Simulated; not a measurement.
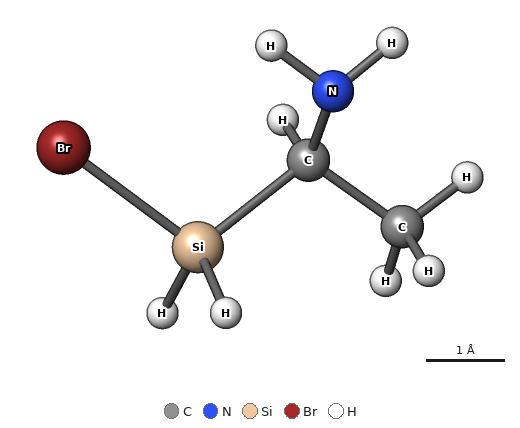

*The structure as given in the input (ball-and-stick view, seen at a tilt).*

Nudged elastic band, with input and output: C2H8BrNSi

System: C2H8BrNSi, SMILES CC(N)[SiH2]Br.
Method: RKS PBE0/def2-SVP.

It belongs to a series of runs on one base structure; here: band between the two ends.

### The input
```yaml
crystal:
  periodic: [false, false, false]
  atoms:
    - { symbol: C, position_ang: [-1.395805, 0.192361, -0.573154] }
    - { symbol: C, position_ang: [-0.083824, -0.430328, -0.104627] }
    - { symbol: "N", position_ang: [-0.200455, -0.86493, 1.276203] }
    - { symbol: Si, position_ang: [1.29301, 0.863231, -0.215255] }
    - { symbol: Br, position_ang: [3.186676, -0.041952, 0.575624] }
    - { symbol: H, position_ang: [-2.210595, -0.550899, -0.532174] }
    - { symbol: H, position_ang: [-1.335266, 0.549759, -1.613076] }
    - { symbol: H, position_ang: [-1.687635, 1.032467, 0.07647] }
    - { symbol: H, position_ang: [0.185216, -1.2421, -0.818378] }
    - { symbol: H, position_ang: [0.664774, -1.29603, 1.597639] }
    - { symbol: H, position_ang: [-0.932776, -1.568018, 1.37033] }
    - { symbol: H, position_ang: [1.547359, 1.254671, -1.632718] }
    - { symbol: H, position_ang: [0.989621, 2.067068, 0.607815] }
basis:
  gaussian: { orbitals: def2-SVP }
hamiltonian:
  xc: pbe0
neb:
  order_check: false
  images: 5
  f_tol: 0.05
  max_iterations: 60
  final_atoms:
    - { symbol: C, position_ang: [-1.43224615, 0.10761822, -0.64344482] }
    - { symbol: C, position_ang: [-0.10732782, -0.4893253, -0.18332359] }
    - { symbol: "N", position_ang: [-0.2705991, -1.15199831, 1.10471055] }
    - { symbol: Si, position_ang: [1.26427437, 0.8312404, -0.17169898] }
    - { symbol: Br, position_ang: [3.15191723, -0.13440457, 0.56084551] }
    - { symbol: H, position_ang: [-2.21068238, -0.67136426, -0.63802318] }
    - { symbol: H, position_ang: [-1.36375, 0.52726889, -1.65902829] }
    - { symbol: H, position_ang: [-1.76821225, 0.91379864, 0.03071778] }
    - { symbol: H, position_ang: [0.19749101, -1.2579364, -0.91676406] }
    - { symbol: H, position_ang: [0.60566056, -1.57423312, 1.40893372] }
    - { symbol: H, position_ang: [-0.53218843, -0.47878204, 1.82487057] }
    - { symbol: H, position_ang: [1.56137162, 1.43228558, -1.50685694] }
    - { symbol: H, position_ang: [0.92459132, 1.91113227, 0.80376072] }
  initial_path:
    images:
      - { positions_ang: [[-1.395805, 0.192361, -0.573154], [-0.083824, -0.430328, -0.104627], [-0.200455, -0.86493, 1.276203], [1.29301, 0.863231, -0.215255], [3.186676, -0.041952, 0.575624], [-2.210595, -0.550899, -0.532174], [-1.335266, 0.549759, -1.613076], [-1.687635, 1.032467, 0.07647], [0.185216, -1.2421, -0.818378], [0.664774, -1.29603, 1.597639], [-0.932776, -1.568018, 1.37033], [1.547359, 1.254671, -1.632718], [0.989621, 2.067068, 0.607815]] }
      - { positions_ang: [[-1.38691612, 0.1545887, -0.57311389], [-0.0765199, -0.43305036, -0.12133335], [-0.20909559, -0.91929855, 1.24310989], [1.33351005, 0.86608359, -0.21092218], [3.20481922, -0.08016966, 0.49986861], [-2.2010481, -0.58279937, -0.54992588], [-1.33884693, 0.5475383, -1.60541801], [-1.6993809, 1.00112493, 0.07921844], [0.19726126, -1.23507881, -0.81513447], [0.66313926, -1.20302162, 1.65322569], [-1.00450969, -1.50353033, 1.37609329], [1.53351149, 1.30431881, -1.60860674], [1.00437595, 2.04859437, 0.64763758]] }
      - { positions_ang: [[-1.37802725, 0.1168164, -0.57307377], [-0.0692158, -0.43577273, -0.1380397], [-0.21773618, -0.9736671, 1.21001679], [1.37401011, 0.86893619, -0.20658935], [3.22296243, -0.11838732, 0.42411323], [-2.1915012, -0.61469975, -0.56767776], [-1.34242786, 0.5453176, -1.59776003], [-1.7111268, 0.96978285, 0.08196688], [0.20930651, -1.22805762, -0.81189095], [0.66150453, -1.11001323, 1.70881238], [-1.07624338, -1.43904265, 1.38185658], [1.51966398, 1.35396661, -1.58449547], [1.0191309, 2.03012075, 0.68746017]] }
      - { positions_ang: [[-1.36913837, 0.0790441, -0.57303366], [-0.0619117, -0.43849509, -0.15474604], [-0.22637677, -1.02803565, 1.17692368], [1.41451016, 0.87178878, -0.20225653], [3.24110565, -0.15660498, 0.34835784], [-2.1819543, -0.64660012, -0.58542964], [-1.3460088, 0.5430969, -1.59010204], [-1.72287269, 0.93844078, 0.08471532], [0.22135177, -1.22103642, -0.80864742], [0.65986979, -1.01700485, 1.76439906], [-1.14797707, -1.37455498, 1.38761987], [1.50581647, 1.40361442, -1.56038421], [1.03388585, 2.01164712, 0.72728275]] }
      - { positions_ang: [[-1.3901743, 0.08856881, -0.59650405], [-0.07705041, -0.45543849, -0.16427189], [-0.24111755, -1.06935654, 1.15285264], [1.36443156, 0.85827266, -0.19207068], [3.21137618, -0.14920484, 0.41918706], [-2.19153032, -0.65485483, -0.60296082], [-1.35192253, 0.53782089, -1.61307745], [-1.73798588, 0.93022673, 0.06671614], [0.21339818, -1.23333642, -0.8446863], [0.64180005, -1.20274761, 1.64591061], [-0.94271419, -1.075964, 1.53337011], [1.52433486, 1.41317147, -1.54254179], [0.99745434, 1.97814217, 0.75277541]] }
      - { positions_ang: [[-1.41121022, 0.09809351, -0.61997443], [-0.09218911, -0.4723819, -0.17379774], [-0.25585832, -1.11067742, 1.12878159], [1.31435296, 0.84475653, -0.18188483], [3.1816467, -0.1418047, 0.49001629], [-2.20110635, -0.66310955, -0.620492], [-1.35783626, 0.53254489, -1.63605287], [-1.75309907, 0.92201268, 0.04871696], [0.2054446, -1.24563641, -0.88072518], [0.6237303, -1.38849036, 1.52742217], [-0.73745131, -0.77737302, 1.67912034], [1.54285324, 1.42272853, -1.52469937], [0.96102283, 1.94463722, 0.77826807]] }
      - { positions_ang: [[-1.43224615, 0.10761822, -0.64344482], [-0.10732782, -0.4893253, -0.18332359], [-0.2705991, -1.15199831, 1.10471055], [1.26427437, 0.8312404, -0.17169898], [3.15191723, -0.13440457, 0.56084551], [-2.21068238, -0.67136426, -0.63802318], [-1.36375, 0.52726889, -1.65902829], [-1.76821225, 0.91379864, 0.03071778], [0.19749101, -1.2579364, -0.91676406], [0.60566056, -1.57423312, 1.40893372], [-0.53218843, -0.47878204, 1.82487057], [1.56137162, 1.43228558, -1.50685694], [0.92459132, 1.91113227, 0.80376072]] }
```

Machine: 2 threads of Intel Xeon (Sapphire Rapids), 16 GiB of memory available, shared host.

Launched with:
```bash
dft run input.yaml --threads 2 --pin off --max-ram 3072MiB --backend cpu --events-out ev --progress --plain --runs-dir out
```

### Output
```
Engine: dft, x86_64-unknown-linux-gnu
Functional definition: PBE0
  parameter a = 0.25
  parameter kappa = 0.804
  parameter beta = 0.06672455060314922
  exchange = (1 - a)*pbe_x(kappa = kappa, mu = beta*pi^2/3) + a*exact_x
  correlation = pbe_c(beta = beta)
1434 factors; integrals over basis functions are off by at most 4.1e-4 eV
mean field evaluation 1: about -81583.5952 eV, gradient 5.3e1 eV
mean field evaluation 2: about -81579.0135 eV, gradient 6.9e1 eV
mean field evaluation 4: about -81590.1815 eV, gradient 2.4e0 eV
mean field evaluation 8: about -81590.2141 eV, gradient 9.5e-2 eV
mean field evaluation 16: about -81590.2141 eV, gradient 2.7e-5 eV
mean field -81590.21407831 eV, -2998.3850635446 hartree, gradient 2.7e-5 eV, S^2 0.000000; 0 other end points of the search recorded, 0 dependent functions left out
the calculation of the forces begins
reference -81590.21410698 eV, -2998.3850645981 hartree; 38, 38 occupied and 94, 94 virtual orbitals, 1434 factors
1434 factors; integrals over basis functions are off by at most 4.3e-4 eV
mean field evaluation 32: about -81590.2116 eV, gradient 4.8e-5 eV
mean field -81590.21161448 eV, -2998.3849730002 hartree, gradient 4.8e-5 eV, S^2 0.000000; 0 other end points of the search recorded, 0 dependent functions left out
[... from here on the field's lines of each further geometry are left out, up to the last ...]
NEB iter   1: max|band force component| = 1.941e1 eV/Å  barrier→ = 2.1227 eV  barrier← = 2.1202 eV  Δτ_max = 0.2000 Å  (180 SCF iters)
NEB iter   2: max|band force component| = 1.253e0 eV/Å  barrier→ = 0.3137 eV  barrier← = 0.3112 eV  Δτ_max = 0.2000 Å  (133 SCF iters)
NEB iter   3: max|band force component| = 1.932e0 eV/Å  barrier→ = 0.2728 eV  barrier← = 0.2704 eV  Δτ_max = 0.1001 Å  (130 SCF iters)
NEB iter   4: max|band force component| = 1.242e0 eV/Å  barrier→ = 0.2452 eV  barrier← = 0.2427 eV  Δτ_max = 0.1014 Å  (134 SCF iters)
NEB iter   5: max|band force component| = 7.454e-1 eV/Å  barrier→ = 0.2117 eV  barrier← = 0.2093 eV  Δτ_max = 0.0998 Å  (130 SCF iters)
NEB iter   6: max|band force component| = 4.285e-1 eV/Å  barrier→ = 0.2002 eV  barrier← = 0.1978 eV  CI = image 2  Δτ_max = 0.0994 Å  (125 SCF iters)
NEB iter   7: max|band force component| = 1.216e-1 eV/Å  barrier→ = 0.2077 eV  barrier← = 0.2053 eV  CI = image 2  Δτ_max = 0.0282 Å  (126 SCF iters)
NEB iter   8: max|band force component| = 4.023e-2 eV/Å  barrier→ = 0.2063 eV  barrier← = 0.2038 eV  CI = image 2  Δτ_max = 0.0921 Å  (121 SCF iters)
NEB iter   9: max|band force component| = 1.291e-1 eV/Å  barrier→ = 0.2049 eV  barrier← = 0.2024 eV  CI = image 2  Δτ_max = 0.0868 Å  (26 SCF iters)
NEB iter  10: max|band force component| = 1.582e-1 eV/Å  barrier→ = 0.2044 eV  barrier← = 0.2019 eV  CI = image 2  Δτ_max = 0.0134 Å  (123 SCF iters)
NEB iter  11: max|band force component| = 6.306e-2 eV/Å  barrier→ = 0.2041 eV  barrier← = 0.2016 eV  CI = image 2  Δτ_max = 0.0062 Å  (115 SCF iters)
the calculation of the forces begins
reference -81590.20202882 eV, -2998.3846207340 hartree; 38, 38 occupied and 94, 94 virtual orbitals, 1434 factors
1434 factors; integrals over basis functions are off by at most 4.1e-4 eV
mean field -81590.01003675 eV, -2998.3775651556 hartree, gradient 7.8e-6 eV, S^2 0.000000; 1 other end points of the search recorded, 0 dependent functions left out
the calculation of the forces begins
reference -81590.01006497 eV, -2998.3775661925 hartree; 38, 38 occupied and 94, 94 virtual orbitals, 1434 factors
NEB iter  12: max|band force component| = 1.488e-2 eV/Å  barrier→ = 0.2040 eV  barrier← = 0.2016 eV  CI = image 2  Δτ_max = 0.0000 Å  (242 SCF iters)
```

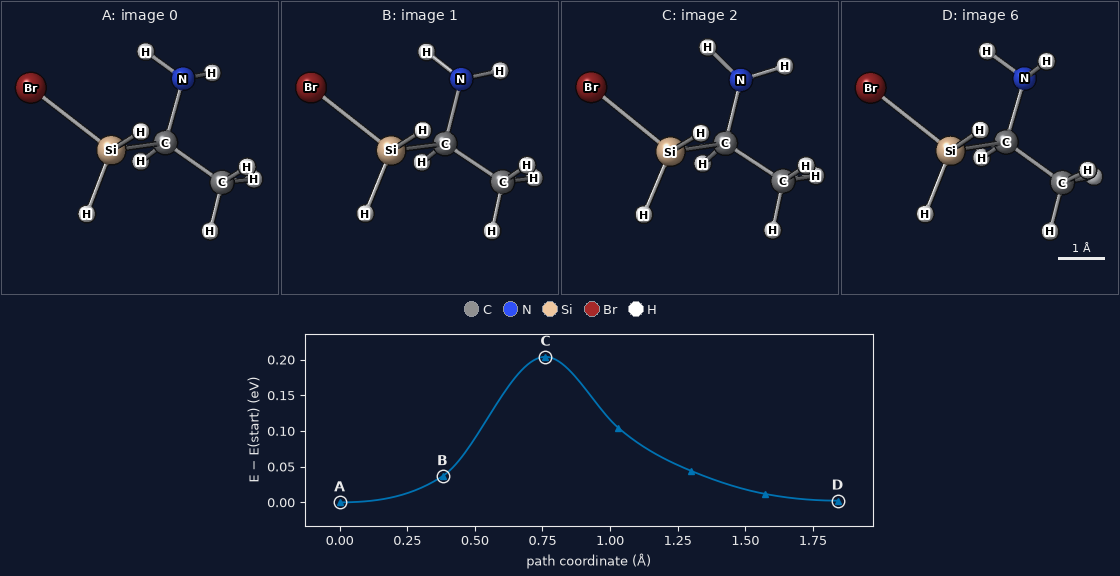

*Images of the last band (counted from 0; ball-and-stick, seen at a tilt) above the energy along the path; the line is a cubic interpolation that uses the forces.*

The highest image is number 2, 0.204 eV above the start and 0.202 eV above the end (the climbing image); the end lies 0.002 eV above the start. The path is 1.84 Å long. The band converged in 12 iterations.

```
Total energy: -81590.01006497 eV, -2998.3775661925 hartree
Atom 0 at    -1.393100     0.141676    -0.581349 Å, force    -0.001631    -0.004155     0.001126 eV/Å
Atom 1 at    -0.058812    -0.483267    -0.187521 Å, force    -0.005931     0.003777    -0.004363 eV/Å
Atom 2 at    -0.141712    -1.055482     1.123460 Å, force     0.003057     0.000397    -0.000822 eV/Å
Atom 3 at     1.287671     0.854780    -0.219318 Å, force     0.003318    -0.004433     0.001490 eV/Å
Atom 4 at     3.184832    -0.024919     0.595333 Å, force     0.004023    -0.000469     0.001885 eV/Å
Atom 5 at    -2.191073    -0.619611    -0.545176 Å, force    -0.001160     0.000284     0.000153 eV/Å
Atom 6 at    -1.370310     0.546140    -1.604548 Å, force     0.000171    -0.000241     0.000374 eV/Å
Atom 7 at    -1.676867     0.953699     0.108509 Å, force    -0.000185    -0.000214    -0.000348 eV/Å
Atom 8 at     0.195990    -1.237202    -0.965769 Å, force     0.000956     0.001301     0.002472 eV/Å
Atom 9 at     0.686288    -1.370921     1.603514 Å, force     0.000833    -0.001190    -0.000222 eV/Å
Atom 10 at    -1.017831    -1.083339     1.618416 Å, force    -0.001483     0.002760    -0.000656 eV/Å
Atom 11 at     1.597931     1.346603    -1.596572 Å, force    -0.001065     0.002664     0.000215 eV/Å
Atom 12 at     0.917293     1.997142     0.665719 Å, force    -0.000903    -0.000480    -0.001303 eV/Å
Dipole moment:    -0.472023    -0.017544    -0.019760 e Å
this run last wrote the band of iteration 12 to [file]; this run last wrote the band within `neb.f_tol` of iteration 8 to [file]
```

### The last band as extended XYZ (Å, eV, eV/Å)
```
13
Properties=species:S:1:pos:R:3:forces:R:3 image=0 energy=-81590.21408
C    -1.3958    0.1924   -0.5732   -0.0014   0.0013   0.0015
C    -0.0838   -0.4303   -0.1046    0.0010   0.0010   0.0020
N    -0.2005   -0.8649    1.2762   -0.0042  -0.0028   0.0026
Si    1.2930    0.8632   -0.2153    0.0027   0.0013  -0.0027
Br    3.1867   -0.0420    0.5756   -0.0015   0.0007   0.0008
H    -2.2106   -0.5509   -0.5322   -0.0005   0.0009  -0.0018
H    -1.3353    0.5498   -1.6131   -0.0006   0.0009   0.0003
H    -1.6876    1.0325    0.0765    0.0011  -0.0003   0.0005
H     0.1852   -1.2421   -0.8184    0.0018  -0.0010  -0.0001
H     0.6648   -1.2960    1.5976    0.0026   0.0011  -0.0010
H    -0.9328   -1.5680    1.3703   -0.0004  -0.0016  -0.0003
H     1.5474    1.2547   -1.6327    0.0005  -0.0011  -0.0012
H     0.9896    2.0671    0.6078   -0.0010  -0.0004  -0.0006
13
Properties=species:S:1:pos:R:3:forces:R:3 image=1 energy=-81590.17738
C    -1.3929    0.1585   -0.5789    0.0048   0.0106   0.0034
C    -0.0634   -0.4532   -0.1517   -0.0089   0.0256   0.0164
N    -0.1333   -0.8489    1.2421    0.0123   0.1737   0.1123
Si    1.2971    0.8621   -0.2239    0.0071   0.0092  -0.0043
Br    3.1939   -0.0288    0.5765    0.0056  -0.0002  -0.0143
H    -2.1931   -0.6012   -0.5383   -0.0012   0.0121   0.0049
H    -1.3625    0.5447   -1.6092    0.0066  -0.0036  -0.0045
H    -1.6816    0.9777    0.0986   -0.0056   0.0184  -0.0104
H     0.1829   -1.2696   -0.8679   -0.0093  -0.0277   0.0847
H     0.6528   -1.4178    1.5422   -0.0269  -0.0386  -0.0523
H    -1.0067   -1.3028    1.4929    0.0050  -0.1818  -0.1057
H     1.5922    1.3285   -1.6122   -0.0027  -0.0142  -0.0131
H     0.9346    2.0162    0.6444    0.0130   0.0167  -0.0171
13
Properties=species:S:1:pos:R:3:forces:R:3 image=2 energy=-81590.01004
C    -1.3931    0.1417   -0.5813   -0.0016  -0.0042   0.0011
C    -0.0588   -0.4833   -0.1875   -0.0059   0.0038  -0.0044
N    -0.1417   -1.0555    1.1235    0.0031   0.0004  -0.0008
Si    1.2877    0.8548   -0.2193    0.0033  -0.0044   0.0015
Br    3.1848   -0.0249    0.5953    0.0040  -0.0005   0.0019
H    -2.1911   -0.6196   -0.5452   -0.0012   0.0003   0.0002
H    -1.3703    0.5461   -1.6045    0.0002  -0.0002   0.0004
H    -1.6769    0.9537    0.1085   -0.0002  -0.0002  -0.0003
H     0.1960   -1.2372   -0.9658    0.0010   0.0013   0.0025
H     0.6863   -1.3709    1.6035    0.0008  -0.0012  -0.0002
H    -1.0178   -1.0833    1.6184   -0.0015   0.0028  -0.0007
H     1.5979    1.3466   -1.5966   -0.0011   0.0027   0.0002
H     0.9173    1.9971    0.6657   -0.0009  -0.0005  -0.0013
13
Properties=species:S:1:pos:R:3:forces:R:3 image=3 energy=-81590.10963
C    -1.3959    0.1303   -0.5808    0.0005  -0.0241   0.0014
C    -0.0629   -0.4980   -0.1861   -0.0170  -0.0230  -0.0046
N    -0.1845   -1.2230    1.0633   -0.0655  -0.2467  -0.0922
Si    1.2815    0.8474   -0.2039    0.0019  -0.0086   0.0226
Br    3.1808   -0.0249    0.6084   -0.0039  -0.0047   0.0242
H    -2.1930   -0.6309   -0.5508   -0.0022  -0.0146  -0.0094
H    -1.3682    0.5440   -1.6005    0.0024   0.0022   0.0083
H    -1.6832    0.9424    0.1088   -0.0112  -0.0160   0.0052
H     0.2150   -1.2145   -0.9859    0.0306   0.0386  -0.0302
H     0.6761   -1.3243    1.5928   -0.0117   0.0615  -0.0219
H    -0.9463   -0.9179    1.6573    0.1067   0.2421   0.0561
H     1.5828    1.3371   -1.5840   -0.0288  -0.0069   0.0221
H     0.9181    1.9976    0.6760   -0.0019   0.0000   0.0184
13
Properties=species:S:1:pos:R:3:forces:R:3 image=4 energy=-81590.17006
C    -1.4069    0.1192   -0.5943   -0.0119  -0.0077  -0.0099
C    -0.0753   -0.5029   -0.1911   -0.0060  -0.0086   0.0054
N    -0.2237   -1.2378    1.0572   -0.0260  -0.0037  -0.0183
Si    1.2735    0.8405   -0.1894   -0.0067  -0.0053   0.0050
Br    3.1651   -0.0477    0.6242   -0.0083  -0.0063   0.0147
H    -2.1984   -0.6472   -0.5742   -0.0012  -0.0137  -0.0163
H    -1.3723    0.5497   -1.6065   -0.0008  -0.0003  -0.0049
H    -1.7035    0.9218    0.1032   -0.0147  -0.0152  -0.0057
H     0.2190   -1.2201   -0.9818    0.0072  -0.0032   0.0005
H     0.6708   -1.4047    1.5155   -0.0042  -0.0435  -0.0380
H    -0.8164   -0.7337    1.7129    0.0839   0.1064   0.0343
H     1.5766    1.3457   -1.5629   -0.0047   0.0079   0.0156
H     0.9117    1.9827    0.7022   -0.0066  -0.0068   0.0176
13
Properties=species:S:1:pos:R:3:forces:R:3 image=5 energy=-81590.20200
C    -1.4216    0.1155   -0.6140   -0.0073  -0.0050  -0.0064
C    -0.0924   -0.4980   -0.1914   -0.0037  -0.0012   0.0035
N    -0.2501   -1.2029    1.0738   -0.0038   0.0161   0.0034
Si    1.2680    0.8345   -0.1831    0.0004  -0.0023   0.0004
Br    3.1495   -0.0847    0.6213   -0.0038  -0.0055   0.0038
H    -2.2068   -0.6569   -0.6039   -0.0016  -0.0058  -0.0110
H    -1.3741    0.5509   -1.6238    0.0002  -0.0015  -0.0058
H    -1.7339    0.9138    0.0812   -0.0111  -0.0052  -0.0070
H     0.2052   -1.2384   -0.9575   -0.0010  -0.0038   0.0065
H     0.6502   -1.5055    1.4439   -0.0060  -0.0296  -0.0204
H    -0.6652   -0.5909    1.7751    0.0427   0.0386   0.0159
H     1.5824    1.3710   -1.5418   -0.0001   0.0103   0.0079
H     0.9092    1.9572    0.7348   -0.0049  -0.0051   0.0090
13
Properties=species:S:1:pos:R:3:forces:R:3 image=6 energy=-81590.21161
C    -1.4322    0.1076   -0.6434    0.0040  -0.0024   0.0034
C    -0.1073   -0.4893   -0.1833    0.0023   0.0065  -0.0077
N    -0.2706   -1.1520    1.1047   -0.0021  -0.0028   0.0053
Si    1.2643    0.8312   -0.1717   -0.0049  -0.0021  -0.0005
Br    3.1519   -0.1344    0.5608   -0.0007   0.0003  -0.0005
H    -2.2107   -0.6714   -0.6380   -0.0009  -0.0001  -0.0001
H    -1.3638    0.5273   -1.6590   -0.0002  -0.0005   0.0007
H    -1.7682    0.9138    0.0307   -0.0010   0.0008  -0.0005
H     0.1975   -1.2579   -0.9168   -0.0001   0.0006  -0.0004
H     0.6057   -1.5742    1.4089    0.0018  -0.0019   0.0004
H    -0.5322   -0.4788    1.8249   -0.0014   0.0019   0.0004
H     1.5614    1.4323   -1.5069    0.0032   0.0007  -0.0010
H     0.9246    1.9111    0.8038   -0.0002  -0.0010   0.0005
```

### Summary

| quantity | value |
| --- | --- |
| outcome | converged |
| highest image above the start | 0.204 eV |
| highest image above the end | 0.202 eV |
| wall time | 3.7 min (CPU time 7.1 min) |
| peak memory | 0.4 GiB |

### Notes

Whether the highest image is a saddle point, and of what order, was not checked.
